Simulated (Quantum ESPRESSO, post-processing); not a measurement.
# Thickness dependence of 1T-TiS2, part 4 of 7

Aim: screening, gap and ionisation potential of 1T-TiS2 against the number of layers.

Quantum ESPRESSO 7.5; plane-wave DFT, PBE, GBRV ultrasoft pseudopotentials.

So far. Step 6 (SCF with pw.x, 1 layer: field −0.1 V/Å): By band count these two levels touch or overlap: there is no gap, and they are no band edges. Step 7 (Electrostatic potential, 1 layer): The slope in the vacuum is 0.100 eV/Å for an applied 0.10 V/Å, as it should be.

### 8. Band structure, 1 layer: no field

The density is frozen and the levels are solved along a path.

n1.f0.bands.in

```
&control
  prefix = 'n1.f0.bands'
  outdir = './out'
  pseudo_dir = './pseudo'
  calculation = 'bands'
  tefield = .true.
  dipfield = .true.
/
&system
  ibrav = 0
  nat = 3
  ntyp = 2
  ecutwfc = 40
  ecutrho = 200
  occupations = 'smearing'
  smearing = 'fd'
  degauss = 0.004
  edir = 3
  emaxpos = 0.97
  eopreg = 0.04
  eamp = 0.0
  nbnd = 16
/
&electrons
  conv_thr = 1e-07
  mixing_beta = 0.4
  electron_maxstep = 120
  mixing_mode = 'local-TF'
/
ATOMIC_SPECIES
  S   32.0600  s_pbe_v1.4.uspp.F.UPF
  Ti  47.8670  ti_pbe_v1.4.uspp.F.UPF
CELL_PARAMETERS angstrom
  3.36968835000000 0.00000000000000 0.00000000000000
  -1.68484417500000 2.91823571400000 0.00000000000000
  0.00000000000000 0.00000000000000 20.11388289200000
ATOMIC_POSITIONS crystal
  S   0.666666666700 0.333333333300 0.428844891400
  Ti  0.000000000000 0.000000000000 0.500000000000
  S   0.333333333300 0.666666666700 0.571155108600
K_POINTS crystal_b
4
  0.0000000000 0.0000000000 0.0000000000 12
  0.5000000000 0.0000000000 0.0000000000 12
  0.3333333333 0.3333333333 0.0000000000 12
  0.0000000000 0.0000000000 0.0000000000 1
```

The run is started by

```bash
$ cp -r out/n1.f0.save out/n1.f0.bands.save
$ cp out/n1.f0.xml out/n1.f0.bands.xml
$ OMP_NUM_THREADS=1 mpirun -n 4 pw.x -nk 4 -in n1.f0.bands.in > n1.f0.bands.out
```

Output:

```text
[banner, memory and clock lines left out]
Program PWSCF v.7.5 starts

          URL

     Presently no symmetry can be used with electric field

     Atomic positions and unit cell read from directory:
     ./out/n1.f0.bands.save/

     G-vector sticks info

     bravais-lattice index     =            0
     lattice parameter (alat)  =       6.3678  a.u.
     unit-cell volume          =    1334.7583 (a.u.)^3
     number of atoms/cell      =            3
     number of atomic types    =            2
     number of electrons       =        24.00
     number of Kohn-Sham states=           16
     kinetic-energy cutoff     =      40.0000  Ry
     charge density cutoff     =     200.0000  Ry
     Exchange-correlation=  SLA  PW   PBX  PBC
                           (   1   4   3   4   0   0   0)

     celldm(1)=   6.367788  celldm(2)=   0.000000  celldm(3)=   0.000000
     celldm(4)=   0.000000  celldm(5)=   0.000000  celldm(6)=   0.000000

     crystal axes: (cart. coord. in units of alat)
               a(1) = (   1.000000   0.000000   0.000000 )
               a(2) = (  -0.500000   0.866025   0.000000 )
               a(3) = (   0.000000   0.000000   5.969063 )

     reciprocal axes: (cart. coord. in units 2 pi/alat)
               b(1) = (  1.000000  0.577350 -0.000000 )
               b(2) = (  0.000000  1.154701  0.000000 )
               b(3) = (  0.000000 -0.000000  0.167530 )

     PseudoPot. # 1 for S  read from file:
     ./pseudo/s_pbe_v1.4.uspp.F.UPF
     Pseudo is Ultrasoft + core correction, Zval =  6.0
     Generated by new atomic code, or converted to UPF format
     Using radial grid of  907 points,  6 beta functions with:
                l(1) =   0
                l(2) =   0
                l(3) =   1
                l(4) =   1
                l(5) =   2
                l(6) =   2
     Q(r) pseudized with  8 coefficients,  rinner =    1.300   1.300   1.300
                                                       1.300   1.300

     PseudoPot. # 2 for Ti read from file:
     ./pseudo/ti_pbe_v1.4.uspp.F.UPF
     Pseudo is Ultrasoft + core correction, Zval = 12.0
     Generated by new atomic code, or converted to UPF format
     Using radial grid of  851 points,  6 beta functions with:
                l(1) =   0
                l(2) =   0
                l(3) =   1
                l(4) =   1
                l(5) =   2
                l(6) =   2
     Q(r) pseudized with  6 coefficients,  rinner =    1.000   1.000   1.000
                                                       1.000   1.000

     atomic species   valence    mass     pseudopotential
     S                 6.00    32.06000     S ( 1.00)
     Ti               12.00    47.86700     Ti( 1.00)

     No symmetry found

   Cartesian axes

     site n.     atom                  positions (alat units)
         1        S      tau(   1) = (   0.5000000   0.2886751   2.5598023  )
         2        Ti     tau(   2) = (   0.0000000   0.0000000   2.9845316  )
         3        S      tau(   3) = (  -0.0000000   0.5773503   3.4092610  )

     number of k points=    37  Fermi-Dirac smearing, width (Ry)=  0.0040
                       cart. coord. in units 2pi/alat
        k(    1) = (   0.0000000   0.0000000   0.0000000), wk =   0.0540541
        k(    2) = (   0.0416667   0.0240563   0.0000000), wk =   0.0540541
        k(    3) = (   0.0833333   0.0481125   0.0000000), wk =   0.0540541
        k(    4) = (   0.1250000   0.0721688   0.0000000), wk =   0.0540541
        k(    5) = (   0.1666667   0.0962250   0.0000000), wk =   0.0540541
        k(    6) = (   0.2083333   0.1202813   0.0000000), wk =   0.0540541
        k(    7) = (   0.2500000   0.1443376   0.0000000), wk =   0.0540541
        k(    8) = (   0.2916667   0.1683938   0.0000000), wk =   0.0540541
        k(    9) = (   0.3333333   0.1924501   0.0000000), wk =   0.0540541
        k(   10) = (   0.3750000   0.2165064   0.0000000), wk =   0.0540541
        k(   11) = (   0.4166667   0.2405626   0.0000000), wk =   0.0540541
        k(   12) = (   0.4583333   0.2646189   0.0000000), wk =   0.0540541
        k(   13) = (   0.5000000   0.2886751   0.0000000), wk =   0.0540541
        k(   14) = (   0.4861111   0.3127314   0.0000000), wk =   0.0540541
        k(   15) = (   0.4722222   0.3367877   0.0000000), wk =   0.0540541
        k(   16) = (   0.4583333   0.3608439   0.0000000), wk =   0.0540541
        k(   17) = (   0.4444444   0.3849002   0.0000000), wk =   0.0540541
        k(   18) = (   0.4305556   0.4089564   0.0000000), wk =   0.0540541
        k(   19) = (   0.4166667   0.4330127   0.0000000), wk =   0.0540541
        k(   20) = (   0.4027778   0.4570690   0.0000000), wk =   0.0540541
        k(   21) = (   0.3888889   0.4811252   0.0000000), wk =   0.0540541
        k(   22) = (   0.3750000   0.5051815   0.0000000), wk =   0.0540541
        k(   23) = (   0.3611111   0.5292377   0.0000000), wk =   0.0540541
        k(   24) = (   0.3472222   0.5532940   0.0000000), wk =   0.0540541
        k(   25) = (   0.3333333   0.5773503   0.0000000), wk =   0.0540541
        k(   26) = (   0.3055556   0.5292377   0.0000000), wk =   0.0540541
        k(   27) = (   0.2777778   0.4811252   0.0000000), wk =   0.0540541
        k(   28) = (   0.2500000   0.4330127   0.0000000), wk =   0.0540541
        k(   29) = (   0.2222222   0.3849002   0.0000000), wk =   0.0540541
        k(   30) = (   0.1944444   0.3367877   0.0000000), wk =   0.0540541
        k(   31) = (   0.1666667   0.2886751   0.0000000), wk =   0.0540541
        k(   32) = (   0.1388889   0.2405626   0.0000000), wk =   0.0540541
        k(   33) = (   0.1111111   0.1924501   0.0000000), wk =   0.0540541
        k(   34) = (   0.0833333   0.1443376   0.0000000), wk =   0.0540541
        k(   35) = (   0.0555556   0.0962250   0.0000000), wk =   0.0540541
        k(   36) = (   0.0277778   0.0481125   0.0000000), wk =   0.0540541
        k(   37) = (   0.0000000   0.0000000   0.0000000), wk =   0.0540541

     Dense  grid:    63717 G-vectors     FFT dimensions: (  30,  30, 180)

     Smooth grid:    45639 G-vectors     FFT dimensions: (  25,  25, 160)

     Check: negative core charge=   -0.000001

     The potential is recalculated from file :
     ./out/n1.f0.bands.save/charge-density

     negative rho (up, down):  4.366E-03 0.000E+00

     Adding external electric field

     Computed dipole along edir(3) :
        Dipole                0.0000 Ry au,          0.0000 Debye
        Dipole field          0.0000 Ry au,

        Potential amp.       -0.0000 Ry
        Total length         36.4893 bohr

     Starting wfcs are   18 randomized atomic wfcs

     Band Structure Calculation
     Davidson diagonalization with overlap

     ethr =  4.17E-10,  avg # of iterations = 35.9

     End of band structure calculation

          k = 0.0000 0.0000 0.0000 (  5681 PWs)   bands (ev):

   -59.4302 -35.6669 -35.6103 -35.6103 -15.4581 -14.2384  -6.5087  -4.5313
    -4.5313  -3.3257  -1.7200  -1.7200  -1.3231  -1.3231  -0.7511   1.8802

          k = 0.0417 0.0241 0.0000 (  5707 PWs)   bands (ev):

   -59.4299 -35.6664 -35.6128 -35.6109 -15.4368 -14.2311  -6.4843  -4.6147
    -4.5238  -3.2554  -1.9747  -1.8791  -1.2182  -1.1678  -0.7017   1.7923

          k = 0.0833 0.0481 0.0000 (  5737 PWs)   bands (ev):

   -59.4292 -35.6650 -35.6202 -35.6125 -15.3739 -14.2094  -6.4122  -4.8145
    -4.5026  -3.0993  -2.4523  -2.1405  -1.1556  -0.9191  -0.5698   1.5787

          k = 0.1250 0.0722 0.0000 (  5739 PWs)   bands (ev):

   -59.4281 -35.6626 -35.6319 -35.6152 -15.2713 -14.1745  -6.2950  -5.0584
    -4.4717  -3.0178  -2.9364  -2.3998  -1.1744  -0.6847  -0.4134   1.3363

          k = 0.1667 0.0962 0.0000 (  5749 PWs)   bands (ev):

   -59.4266 -35.6597 -35.6470 -35.6186 -15.1329 -14.1284  -6.1385  -5.3057
    -4.4376  -3.6094  -2.8398  -2.6340  -1.2393  -0.4908  -0.2691   1.1530

          k = 0.2083 0.1203 0.0000 (  5739 PWs)   bands (ev):

   -59.4249 -35.6651 -35.6557 -35.6227 -14.9644 -14.0734  -5.9553  -5.5341
    -4.4093  -4.2035  -2.8314  -2.8303  -1.3335  -0.3500  -0.1487   1.0920

          k = 0.2500 0.1443 0.0000 (  5725 PWs)   bands (ev):

   -59.4231 -35.6839 -35.6520 -35.6270 -14.7735 -14.0126  -5.8342  -5.6705
    -4.7523  -4.3960  -2.9794  -2.9264  -1.4395  -0.2638  -0.0536   1.1728

          k = 0.2917 0.1684 0.0000 (  5729 PWs)   bands (ev):

   -59.4213 -35.7027 -35.6482 -35.6313 -14.5707 -13.9492  -6.0044  -5.5859
    -5.1395  -4.4034  -3.1066  -3.0781  -1.5384  -0.2225   0.0230   1.3659

          k = 0.3333 0.1925 0.0000 (  5701 PWs)   bands (ev):

   -59.4196 -35.7202 -35.6447 -35.6353 -14.3703 -13.8863  -6.2691  -5.7238
    -5.1142  -4.4300  -3.3291  -3.1313  -1.6216  -0.2103   0.0865   1.6201

          k = 0.3750 0.2165 0.0000 (  5701 PWs)   bands (ev):

   -59.4181 -35.7351 -35.6416 -35.6387 -14.1901 -13.8257  -6.5869  -5.8632
    -4.9460  -4.4670  -3.5412  -3.1519  -1.6889  -0.2124   0.1361   1.7945

          k = 0.4167 0.2406 0.0000 (  5689 PWs)   bands (ev):

   -59.4170 -35.7466 -35.6414 -35.6392 -14.0510 -13.7691  -6.8708  -5.9280
    -4.8142  -4.5029  -3.6955  -3.1547  -1.7413  -0.2187   0.1695   1.8347

          k = 0.4583 0.2646 0.0000 (  5688 PWs)   bands (ev):

   -59.4163 -35.7538 -35.6430 -35.6378 -13.9679 -13.7235  -7.0604  -5.9517
    -4.7505  -4.5283  -3.7714  -3.1515  -1.7762  -0.2237   0.1871   1.8608

          k = 0.5000 0.2887 0.0000 (  5698 PWs)   bands (ev):

   -59.4161 -35.7562 -35.6436 -35.6373 -13.9414 -13.7050  -7.1266  -5.9569
    -4.7357  -4.5374  -3.7900  -3.1496  -1.7888  -0.2256   0.1924   1.8698

          k = 0.4861 0.3127 0.0000 (  5692 PWs)   bands (ev):

   -59.4160 -35.7559 -35.6443 -35.6372 -13.9378 -13.7044  -7.1177  -5.9570
    -4.7334  -4.5443  -3.7892  -3.2075  -1.7466  -0.2243   0.1876   1.8410

          k = 0.4722 0.3368 0.0000 (  5700 PWs)   bands (ev):

   -59.4160 -35.7548 -35.6464 -35.6371 -13.9273 -13.7025  -7.0911  -5.9577
    -4.7270  -4.5632  -3.7887  -3.3608  -1.6386  -0.2200   0.1733   1.7630

          k = 0.4583 0.3608 0.0000 (  5702 PWs)   bands (ev):

   -59.4158 -35.7530 -35.6498 -35.6368 -13.9101 -13.6995  -7.0470  -5.9592
    -4.7195  -4.5894  -3.7929  -3.5708  -1.4977  -0.2119   0.1498   1.6549

          k = 0.4444 0.3849 0.0000 (  5698 PWs)   bands (ev):

   -59.4157 -35.7505 -35.6545 -35.6365 -13.8872 -13.6955  -6.9859  -5.9623
    -4.7172  -4.6169  -3.8070  -3.8040  -1.3469  -0.1992   0.1178   1.5370

          k = 0.4306 0.4090 0.0000 (  5684 PWs)   bands (ev):

   -59.4155 -35.7473 -35.6602 -35.6361 -13.8594 -13.6909  -6.9082  -5.9676
    -4.7354  -4.6401  -4.0284  -3.8352  -1.1981  -0.1817   0.0780   1.4264

          k = 0.4167 0.4330 0.0000 (  5678 PWs)   bands (ev):

   -59.4153 -35.7436 -35.6667 -35.6356 -13.8282 -13.6860  -6.8149  -5.9754
    -4.8055  -4.6543  -4.2024  -3.8796  -1.0568  -0.1609   0.0321   1.3356

          k = 0.4028 0.4571 0.0000 (  5660 PWs)   bands (ev):

   -59.4150 -35.7393 -35.6740 -35.6352 -13.7950 -13.6813  -6.7067  -5.9858
    -4.9547  -4.6565  -4.2916  -3.9397  -0.9263  -0.1399  -0.0176   1.2740

          k = 0.3889 0.4811 0.0000 (  5662 PWs)   bands (ev):

   -59.4148 -35.7344 -35.6816 -35.6348 -13.7619 -13.6771  -6.5849  -5.9985
    -5.1603  -4.6450  -4.3142  -4.0128  -0.8090  -0.1230  -0.0676   1.2479

          k = 0.3750 0.5052 0.0000 (  5648 PWs)   bands (ev):

   -59.4146 -35.7291 -35.6894 -35.6344 -13.7310 -13.6739  -6.4510  -6.0124
    -5.3821  -4.6203  -4.3068  -4.0938  -0.7090  -0.1142  -0.1127   1.2600

          k = 0.3611 0.5292 0.0000 (  5648 PWs)   bands (ev):

   -59.4145 -35.7234 -35.6971 -35.6340 -13.7046 -13.6723  -6.3072  -6.0265
    -5.5963  -4.5852  -4.2905  -4.1746  -0.6323  -0.1451  -0.1155   1.3092

          k = 0.3472 0.5533 0.0000 (  5690 PWs)   bands (ev):

   -59.4143 -35.7174 -35.7044 -35.6338 -13.6853 -13.6727  -6.1587  -6.0397
    -5.7869  -4.5485  -4.2762  -4.2419  -0.5863  -0.1564  -0.1262   1.3900

          k = 0.3333 0.5774 0.0000 (  5694 PWs)   bands (ev):

   -59.4143 -35.7112 -35.7112 -35.6338 -13.6755 -13.6755  -6.0512  -6.0511
    -5.9024  -4.5306  -4.2706  -4.2706  -0.5725  -0.1445  -0.1445   1.4944

          k = 0.3056 0.5292 0.0000 (  5678 PWs)   bands (ev):

   -59.4145 -35.7220 -35.6982 -35.6341 -13.6936 -13.6900  -6.2294  -6.0667
    -5.6264  -4.5824  -4.3039  -4.1646  -0.6034  -0.1944  -0.0900   1.2856

          k = 0.2778 0.4811 0.0000 (  5686 PWs)   bands (ev):

   -59.4151 -35.7279 -35.6849 -35.6353 -13.7720 -13.7181  -6.3204  -6.0717
    -5.2831  -4.6189  -4.4123  -3.9526  -0.6596  -0.2523  -0.0489   1.1320

          k = 0.2500 0.4330 0.0000 (  5694 PWs)   bands (ev):

   -59.4161 -35.7282 -35.6720 -35.6373 -13.9130 -13.7604  -6.2562  -6.0625
    -4.9580  -4.5932  -4.5664  -3.6991  -0.7362  -0.3141  -0.0132   1.0387

          k = 0.2222 0.3849 0.0000 (  5672 PWs)   bands (ev):

   -59.4175 -35.7223 -35.6598 -35.6401 -14.1069 -13.8159  -6.0475  -6.0289
    -4.8515  -4.6522  -4.4146  -3.4279  -0.8367  -0.3785   0.0438   0.9900

          k = 0.1944 0.3368 0.0000 (  5707 PWs)   bands (ev):

   -59.4193 -35.7109 -35.6494 -35.6431 -14.3359 -13.8817  -5.9566  -5.7377
    -5.0893  -4.4368  -4.1741  -3.1629  -0.9353  -0.4411   0.0968   0.9914

          k = 0.1667 0.2887 0.0000 (  5721 PWs)   bands (ev):

   -59.4214 -35.6949 -35.6490 -35.6378 -14.5788 -13.9536  -5.8347  -5.5809
    -5.1001  -4.2765  -3.8627  -2.9371  -1.0046  -0.4927   0.0894   1.0731

          k = 0.1389 0.2406 0.0000 (  5739 PWs)   bands (ev):

   -59.4235 -35.6760 -35.6532 -35.6295 -14.8162 -14.0265  -5.7848  -5.6590
    -4.7341  -4.1127  -3.5009  -2.7915  -1.0386  -0.5305   0.0021   1.2352

          k = 0.1111 0.1925 0.0000 (  5743 PWs)   bands (ev):

   -59.4256 -35.6575 -35.6564 -35.6226 -15.0313 -14.0951  -6.0219  -5.4325
    -4.5088  -3.7452  -3.1151  -2.7535  -1.0495  -0.5823  -0.1418   1.2616

          k = 0.0833 0.1443 0.0000 (  5743 PWs)   bands (ev):

   -59.4275 -35.6613 -35.6381 -35.6172 -15.2111 -14.1544  -6.2261  -5.1668
    -4.4759  -3.1801  -2.8958  -2.6559  -1.0562  -0.7017  -0.3191   1.3138

          k = 0.0556 0.0962 0.0000 (  5727 PWs)   bands (ev):

   -59.4289 -35.6643 -35.6233 -35.6133 -15.3462 -14.1999  -6.3805  -4.8858
    -4.4971  -3.0470  -2.5785  -2.2827  -1.0828  -0.9034  -0.5138   1.5223

          k = 0.0278 0.0481 0.0000 (  5719 PWs)   bands (ev):

   -59.4298 -35.6663 -35.6136 -35.6110 -15.4298 -14.2286  -6.4763  -4.6400
    -4.5215  -3.2344  -2.0328  -1.9275  -1.1790  -1.1512  -0.6852   1.7668

          k = 0.0000 0.0000 0.0000 (  5681 PWs)   bands (ev):

   -59.4302 -35.6669 -35.6103 -35.6103 -15.4581 -14.2384  -6.5087  -4.5313
    -4.5313  -3.3257  -1.7200  -1.7200  -1.3231  -1.3231  -0.7511   1.8802

     XML data file, pseudopotentials, collected wavefunctions

                                        0.00s GPU  (     430 calls)
```

Wall time 9.5 s (4 MPI ranks of Arm Neoverse V2, shared host); peak memory 0.29 GiB.

Read from the output:

- dipole along the normal: 0 e·Å
- valence top, on the run's zero: -1.720 eV
- conduction bottom, on the run's zero: -1.789 eV

Band numbers count within the set of bands kept for display. The electronic bands at the labelled points (eV, zero at the Fermi level; # counts the bands kept):

| point | #3 | #4 | #5 | #6 | #7 | #8 | #9 | #10 |
| --- | --- | --- | --- | --- | --- | --- | --- | --- |
| Γ | -2.69 | -1.49 | 0.12 | 0.12 | 0.52 | 0.52 | 1.09 | 3.72 |
| M | -2.90 | -2.70 | -1.95 | -1.31 | 0.05 | 1.61 | 2.03 | 3.71 |
| K | -4.06 | -2.69 | -2.43 | -2.43 | 1.27 | 1.70 | 1.70 | 3.33 |
| Γ | -2.69 | -1.49 | 0.12 | 0.12 | 0.52 | 0.52 | 1.09 | 3.72 |

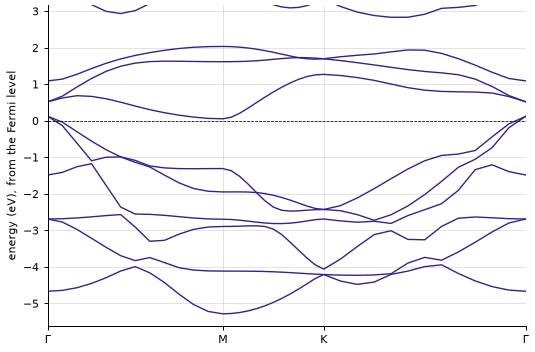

Electronic bands along the path.

By band count these two levels touch or overlap: there is no gap, and they are no band edges.

### 9. Polarisability from the dipole between 0 and 0.1 V/A, 1 layer

Read from the output:

```
change of slope in the vacuum : 0.10000 eV/Å
polarisability a cell         : 3.795 Å³
sheet polarisability 4πα/A    : 4.850 Å
```

The change of the potential energy, second field less first by z:

| z (Å) | change of the potential energy, second field less first (eV) |
| --- | --- |
| 0 | -0.381 |
| 1 | -0.663 |
| 2 | -0.563 |
| 3 | -0.463 |
| 4 | -0.363 |
| 5 | -0.263 |
| 6 | -0.164 |
| 7 | -0.0709 |
| 8 | -0.0139 |
| 9 | -0.00345 |
| 10 | -3.6e-4 |
| 11 | 0.00313 |
| 12 | 0.0114 |
| 13 | 0.0623 |
| 14 | 0.153 |
| 15 | 0.252 |
| 16 | 0.352 |
| 17 | 0.452 |
| 18 | 0.552 |
| 19 | 0.652 |
| 20 | -0.176 |

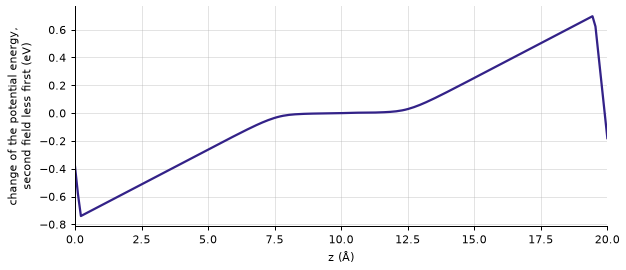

Change of the potential energy, second field less first against z.

[end of part 4 of 7]

[Logs are printed without paths, hosts, clocks, repeated set-up lines and the standing remarks that a program may print on its own settings, such as how far it seeks lower states.]

[Hosts, paths, dates, database ids (printed as entryN), source tags and the programs' standing remarks are cut or masked in the printed files.]

[Maps of the electrostatic potential energy from the unnamed code leave out the sawtooth potential of an applied field or a dipole correction, so their vacuum need not be flat; planar profiles and work functions include it.]
